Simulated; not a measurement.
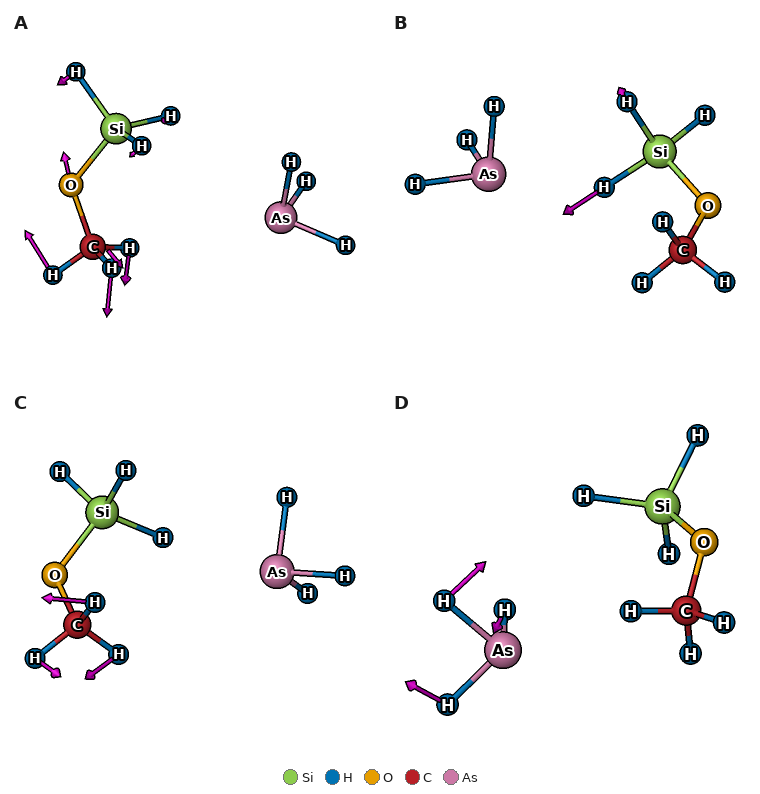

4 normal modes of one molecule or complex, as arrows. Harmonic vibrations computed with RKS PBE0-D4/def2-TZVP at a stationary point of the same level.

Match the panels to the wavenumbers 77 cm⁻¹, 1155 cm⁻¹, 1490 cm⁻¹, 2204 cm⁻¹.

Answer. A: 1155 cm⁻¹
B: 2204 cm⁻¹, Si–H stretching
C: 1490 cm⁻¹, H–C–H bending
D: 77 cm⁻¹

Cost: a run of the PBE0-D4/def2-TZVP vibrational analysis behind this (13 atoms in its input) needed 2 min of wall time on 8 threads of Arm Neoverse V1. The host was shared, and the program was a development build.
